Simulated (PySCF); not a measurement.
**C₃H₁₂P₂Si: a tour of settings**

Aim: see how C₃H₁₂P₂Si (`CC(C)[SiH](P)P`) answers to the choice of functional, basis, grid and SCF options, and what happens with inputs that are wrong on purpose.

Computed with PySCF 2.14.0, with density-fitted response routines of our own, on a single molecule in the gas phase. Atoms count from 0, in the outputs and in this text.

## (1) The starting structure

18 atoms, charge 0, multiplicity 1; geometry from: GFN2-xTB.

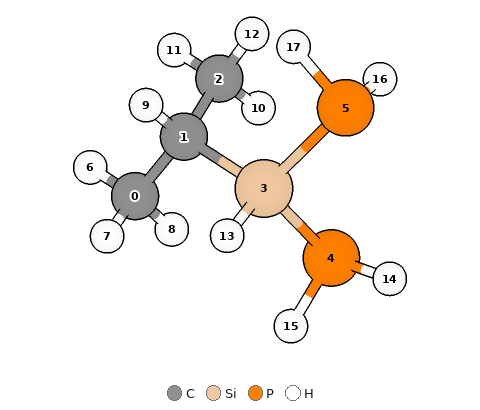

As it starts; carbon grey, silicon light orange, phosphorus orange, hydrogen white, atoms numbered; sticks join atoms by distance.

## (2) NMR shieldings: PBE0/pcSseg-1

What the job is given:

```
{"job": {"kind": "nmr", "xc": "PBE0", "basis": "pcSseg-1"}, "charge": 0, "multiplicity": 1}
C     -1.213860    -1.310317     0.932245
C     -0.695354     0.102924     0.692592
C     -1.490176     0.771659    -0.424438
Si     1.179248     0.051601     0.255993
P      1.329082    -1.294685    -1.547448
P      2.074653     2.062550    -0.238299
H     -2.278091    -1.296565     1.162428
H     -0.689407    -1.783432     1.759288
H     -1.067552    -1.917373     0.038479
H     -0.830453     0.683193     1.610743
H     -1.354471     0.228653    -1.359856
H     -2.553504     0.781144    -0.188401
H     -1.166565     1.801070    -0.572842
H      1.930639    -0.425154     1.434350
H      2.662788    -1.016901    -1.787375
H      1.632757    -2.429908    -0.819189
H      1.385264     2.209365    -1.428180
H      1.136242     2.788495     0.468254
```

Method: GIAO PBE0/pcSseg-1 NMR shielding, non-relativistic, gas phase.

Launch:

```
$ OMP_NUM_THREADS=1 python probes_run.py task.json out
```

One launch serves the whole session: the jobs run in the order shown.

What it wrote:

```text
coarse grid: 15576 points
cycle   1  E = -1093.0846665311  dE =  2.415e-01  |g| = 3.794e-01  |ddm| = 3.641e+00
cycle   2  E = -1093.0719902345  dE =  1.268e-02  |g| = 4.445e-01  |ddm| = 7.847e-01
cycle   3  E = -1093.1241369217  dE = -5.215e-02  |g| = 4.506e-02  |ddm| = 4.454e-01
cycle   4  E = -1093.1245814584  dE = -4.445e-04  |g| = 2.129e-02  |ddm| = 8.071e-02
cycle   5  E = -1093.1246945570  dE = -1.131e-04  |g| = 3.983e-03  |ddm| = 2.752e-02
cycle   6  E = -1093.1246984120  dE = -3.855e-06  |g| = 1.349e-03  |ddm| = 6.854e-03
final grid: 133872 points
cycle   7  E = -1093.1605747075  dE = -3.562e-05  |g| = 7.485e-03  |ddm| = 3.150e-02
cycle   8  E = -1093.1605670424  dE =  7.665e-06  |g| = 9.174e-03  |ddm| = 1.581e-02
cycle   9  E = -1093.1605892330  dE = -2.219e-05  |g| = 7.460e-04  |ddm| = 9.293e-03
cycle  10  E = -1093.1605893685  dE = -1.355e-07  |g| = 1.838e-04  |ddm| = 9.999e-04
cycle  11  E = -1093.1605893763  dE = -7.832e-09  |g| = 4.415e-05  |ddm| = 1.866e-04
cycle  12  E = -1093.1605893768  dE = -4.311e-10  |g| = 9.880e-06  |ddm| = 6.393e-05
converged SCF energy = -1093.1605893768

GIAO shielding tensors (ppm)
atom      isotropic    diamagn.    paramagn.     s11        s22        s33       span
  0 C      165.661     248.932     -83.271    152.005    158.511    186.467     34.462
  1 C      166.620     251.749     -85.129    161.200    168.543    170.118      8.919
  2 C      168.450     249.288     -80.838    154.754    164.367    186.228     31.474
  3 Si     364.299     882.049    -517.749    315.342    361.627    415.929    100.586
  4 P      636.521     968.131    -331.610    569.697    628.900    710.967    141.269
  5 P      611.560     968.233    -356.673    546.882    603.333    684.466    137.584
  6 H       30.469      30.193       0.276     25.658     27.614     38.135     12.477
  7 H       30.573      30.881      -0.308     25.808     28.150     37.759     11.951
  8 H       31.053      31.755      -0.702     25.868     32.128     35.161      9.293
  9 H       30.725      33.277      -2.552     26.834     28.320     37.022     10.189
 10 H       30.546      31.608      -1.062     25.835     30.858     34.946      9.111
 11 H       30.692      30.709      -0.017     26.079     27.798     38.198     12.119
 12 H       30.517      32.173      -1.657     24.639     30.530     36.380     11.741
 13 H       26.822      30.847      -4.024     23.587     24.484     32.396      8.809
 14 H       30.963      30.037       0.926     24.631     28.593     39.665     15.034
 15 H       30.534      30.353       0.181     24.503     27.437     39.663     15.159
 16 H       30.669      31.685      -1.016     25.983     28.909     37.115     11.131
 17 H       30.667      31.744      -1.076     24.941     28.428     38.633     13.692
```

Run time: 30 s. Hardware: 1 thread of Arm Neoverse V2, shared host; peak memory 0.84 GiB.

The references, computed at this level on geometries of the same kind, shield at (ppm): ¹H TMS 31.72, ¹³C TMS 186.9, ²⁹Si TMS 349.2, ³¹P H3PO4 318.4. Their shielding less the atom's gives the shift. The references are single molecules in the gas phase, so shifts against H2O, NH3, PH3, H3PO4 or CFCl3 are not on the usual liquid scales and can be off by tens of ppm. Atoms listed in one row are averaged.

| atoms | environment | σ (ppm) | δ (ppm) | δ scaled to CDCl3 |
| --- | --- | --- | --- | --- |
| C1 | sp3 CH bonded to Si | 166.6 | 20.3 | 17.9 |
| C0, C2 | methyl carbon | 167.1 | 19.9 | 17.5 |
| H13 | hydrogen on a silicon bonded to C, 2 P | 26.82 | 4.89 | – |
| H6, H7, H8, H10, H11, H12 | hydrogen on a methyl carbon | 30.64 | 1.08 | 1.12 |
| H14, H15, H16, H17 | hydrogen on a phosphorus bonded to Si | 30.71 | 1.01 | – |
| H9 | hydrogen on an sp3 CH bonded to Si | 30.73 | 0.99 | 1.04 |
| Si3 | silicon bonded to C, 2 P, H | 364.3 | -15.1 | – |
| P4, P5 | phosphorus bonded to Si, 2 H | 624.0 | -305.7 | – |

The scaled column applies a straight-line fit of computed shieldings to shifts measured in CDCl3 (root-mean-square error 0.16 ppm for H, 1.9 ppm for C).

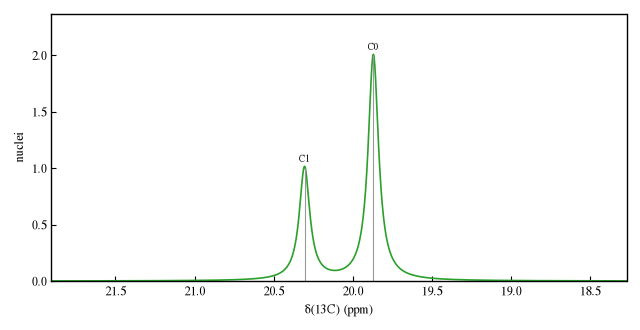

¹³C lines at the computed shifts, without couplings. Lines are broadened to a width of 0.08 ppm (Lorentzian).

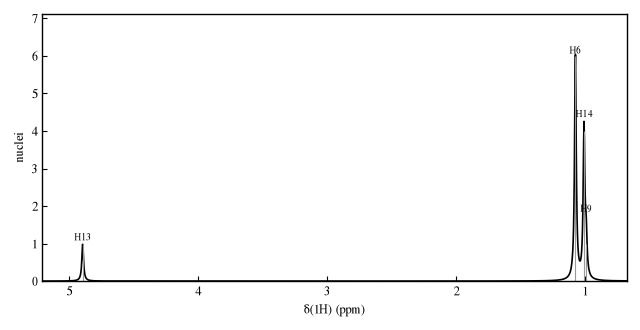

¹H lines at the computed shifts, without couplings. Lines are broadened to a width of 0.02 ppm (Lorentzian).

Charges from the same density, by scheme (e):

| atoms | Mulliken | IAO | Hirshfeld | ESP fit |
| --- | --- | --- | --- | --- |
| C0, C2 | -0.23 | -0.41 | -0.12 | -0.39 |
| C1 | -0.59 | -0.35 | -0.10 | 0.21 |
| Si3 | 0.33 | 0.53 | 0.25 | 0.39 |
| P4, P5 | -0.20 | -0.10 | -0.02 | -0.40 |

Hirshfeld charges:

C0 -0.12; C1 -0.10; C2 -0.12; Si3 0.25; P4 -0.01; P5 -0.03; H6 0.04; H7 0.04; H8 0.03; H9 0.03; H10 0.03; H11 0.04; H12 0.03; H13 -0.08; H14 -0.01; H15 -0.01; H16 -0.01; H17 -0.01

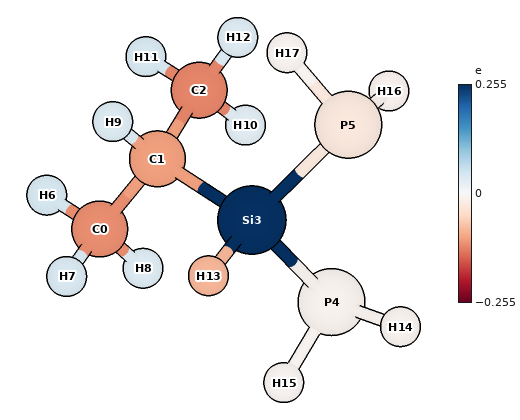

Hirshfeld charges, as colours on the atoms.

Mayer bond orders: C0–C1 1.03, C1–C2 1.02, C1–Si3 0.87, Si3–P4 1.01, Si3–P5 1.01.

Orbitals, density, ELF and potential are computed afterwards from the orbital file.

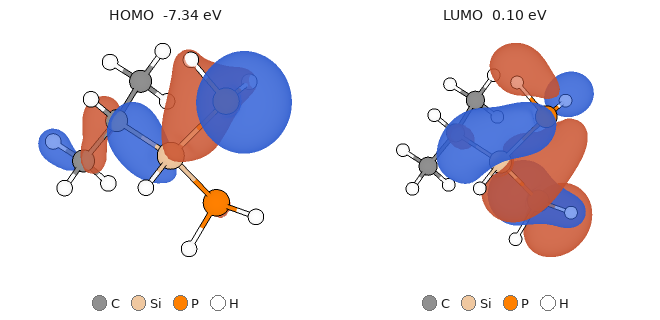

PBE0/pcSseg-1 orbitals near the gap, drawn at the value that encloses 70 % of each; the two colours are the two signs.

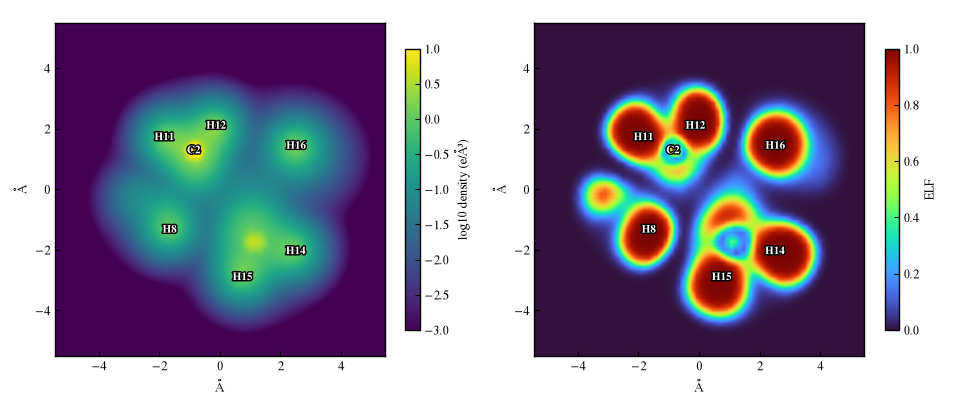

Density (left) and ELF (right) in a plane through or near 7 of the atoms.

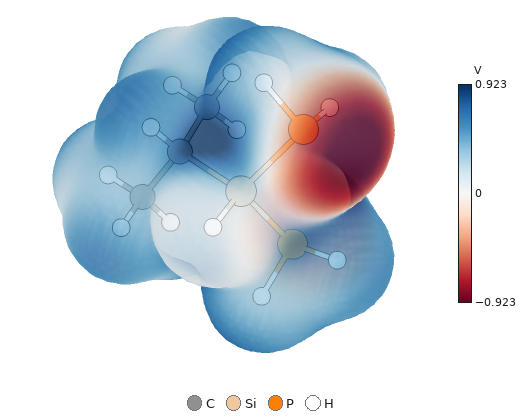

The potential that a unit positive charge feels on the 0.002 e/bohr³ surface, from -0.92 V near P5 to 0.86 V near H17.

## (3) Ultraviolet spectrum: PBE0/def2-SVPD

The job, as its differences from that of step 2:

```diff
@@ -1,2 +1,2 @@
-{"job": {"kind": "nmr", "xc": "PBE0", "basis": "pcSseg-1"}, "charge": 0, "multiplicity": 1}
+{"job": {"kind": "uv", "xc": "PBE0", "basis": "def2-SVPD", "nstates": 6, "ntriplets": 2}, "charge": 0, "multiplicity": 1}
 C     -1.213860    -1.310317     0.932245
```

Level: TDDFT PBE0/def2-SVPD, vertical, gas phase, core orbitals frozen in the response.

What it wrote:

```text
coarse grid: 15576 points
cycle   1  E = -1092.6799961034  dE =  1.991e-01  |g| = 3.560e-01  |ddm| = 5.450e+00
cycle   2  E = -1092.6677316969  dE =  1.226e-02  |g| = 4.231e-01  |ddm| = 1.204e+00
cycle   3  E = -1092.7164828241  dE = -4.875e-02  |g| = 4.458e-02  |ddm| = 6.093e-01
cycle   4  E = -1092.7169481818  dE = -4.654e-04  |g| = 2.102e-02  |ddm| = 1.173e-01
cycle   5  E = -1092.7170721438  dE = -1.240e-04  |g| = 4.414e-03  |ddm| = 4.277e-02
cycle   6  E = -1092.7170776737  dE = -5.530e-06  |g| = 9.436e-04  |ddm| = 1.109e-02
final grid: 133872 points
cycle   7  E = -1092.8438158245  dE = -4.403e-05  |g| = 7.198e-03  |ddm| = 1.447e-01
cycle   8  E = -1092.8438083190  dE =  7.506e-06  |g| = 8.862e-03  |ddm| = 2.570e-02
cycle   9  E = -1092.8438300139  dE = -2.169e-05  |g| = 7.886e-04  |ddm| = 1.340e-02
cycle  10  E = -1092.8438301852  dE = -1.714e-07  |g| = 1.793e-04  |ddm| = 1.670e-03
cycle  11  E = -1092.8438301934  dE = -8.190e-09  |g| = 5.027e-05  |ddm| = 4.188e-04
cycle  12  E = -1092.8438301941  dE = -7.035e-10  |g| = 1.194e-05  |ddm| = 1.357e-04
converged SCF energy = -1092.8438301941

Static polarisability (au): isotropic 118.747, principal 103.128 119.691 133.422

Singlet excitations
state   eV       nm        f      main configurations
  1   5.9959    206.8   0.00474   H->L 0.90
  2   6.3277    195.9   0.01265   H-1->L+2 0.59, H->L+2 0.12, H-1->L 0.11
  3   6.4053    193.6   0.02222   H->L+1 0.61, H->L+2 0.14, H-1->L+2 0.11
  4   6.5410    189.5   0.04372   H->L+2 0.52, H->L+1 0.21, H-1->L+1 0.12
  5   6.6261    187.1   0.16911   H-1->L+1 0.36, H-1->L+2 0.20, H->L+2 0.15
  6   6.7142    184.7   0.10334   H-1->L 0.50, H-1->L+1 0.37

Triplet excitations (Tamm-Dancoff, eV): 5.4398 5.5139
```

It took 41 s on 1 thread of Arm Neoverse V2, shared host; peak memory 0.92 GiB.

Frontier orbitals and where they lie:

| orbital | eV | atoms |
| --- | --- | --- |
| HOMO−3 | -9.03 | P5 39 %, Si3 19 %, H16 9 % |
| HOMO−2 | -8.25 | C1 21 %, Si3 21 %, P4 14 % |
| HOMO−1 | -7.52 | P4 59 %, Si3 14 %, H15 6 % |
| HOMO | -7.28 | P5 52 %, Si3 13 %, C1 9 % |
| LUMO | 0.02 | P4 25 %, Si3 23 %, P5 23 % |
| LUMO+1 | 0.23 | P5 17 %, Si3 16 %, P4 15 % |
| LUMO+2 | 0.25 | P4 29 %, P5 18 %, Si3 15 % |

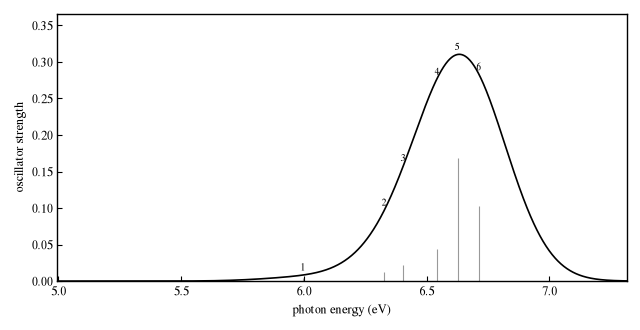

Absorption spectrum from the 6 singlet states computed; above the last one it falls off for lack of states. Lines are broadened to a width of 0.40 eV (Gaussian).

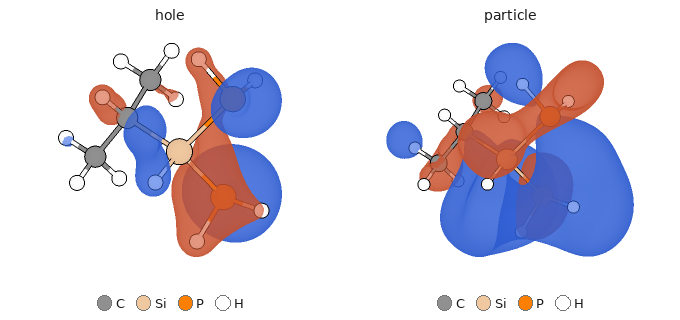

Leading natural transition orbitals of singlet state 5: the electron leaves the hole (left) for the particle orbital (right).

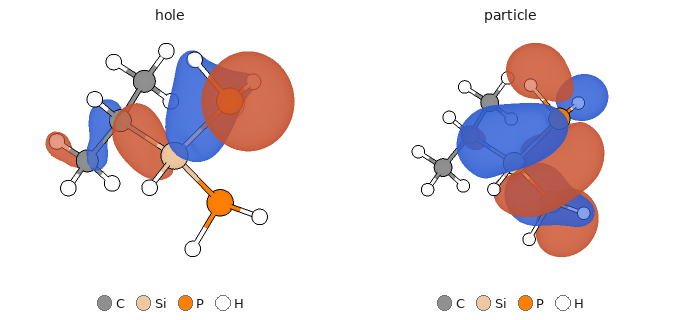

Leading natural transition orbitals of singlet state 1: the electron leaves the hole (left) for the particle orbital (right).

Further results of this job:

| property | computed |
| --- | --- |
| dipole moment (D) | 1.20 |
| polarisability (Å³) | 17.60 |
| HOMO–LUMO gap (eV) | 7.30 |
| −ε(HOMO) (eV) | 7.28 |

(Part 1 of 2 ends here.)
